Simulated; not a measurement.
System: SnPbO₂, space group P4mm (No. 99) (cell built by us, not taken from a database).

Input file:
```
crystal:
  lattice:
    - [3.8682734985, 0.0, 0.0]
    - [0.0, 3.8682734985, 0.0]
    - [0.0, 0.0, 4.8975259038]
  atoms:
    - { symbol: Pb, position: [0.0, 0.0, 0.2543065904] }
    - { symbol: Sn, position: [0.5, 0.5, 0.775205472] }
    - { symbol: O, position: [0.5, 0.0, -0.0147560312] }
    - { symbol: O, position: [0.0, 0.5, -0.0147560312] }
kpoints:
  mp_grid: { grid: [6, 6, 4] }
hamiltonian:
  xc: r2scan
scf:
  occupations: { method: fixed }
dielectric: {}
```

Run as:
```bash
dft run input.yaml --threads 4 --pin off --max-ram 6451MiB --backend cpu --events-out ev --progress --plain --runs-dir out
```

How it was computed, with an electronic-structure code: Born effective charges by linear response at the zone centre, in units of the proton charge, Cartesian axes of the given cell; DFT, r2SCAN, plane waves, PAW. Level: r2SCAN, no spin polarisation.

periodic directions 3; potentials PAW; wave cutoff 500 eV; k mesh 6×6×4.

Describe the result: the mean Born effective charge of each atom. The cases: Pb; Sn; O 1; O 2.

The largest in size is that of Pb, 3.13 e, and the charges add up to 0.00 e. O 1 and O 2 are equally anisotropic; for O 1: its diagonal components run from −3.28 to −2.77 e. The Born charge xx, in e, is 3.214 for Pb, 3.050 for Sn, −2.985 for O 1 and −3.280 for O 2. The Born charge zz, in e, is 2.974 for Pb, 2.566 for Sn, −2.770 for O 1 and −2.770 for O 2.

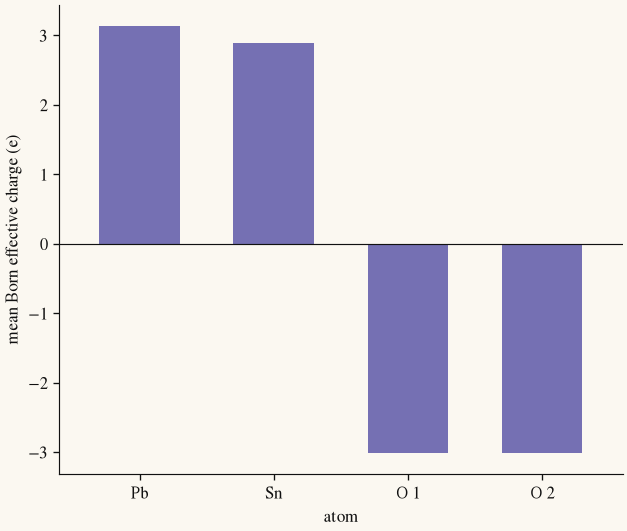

Run time: the run behind this (4 atoms in its input) took 55 s of wall time on 4 threads of Arm Neoverse V1, with a peak memory of 1.2 GiB. The host was shared with other jobs. The program was a development build.
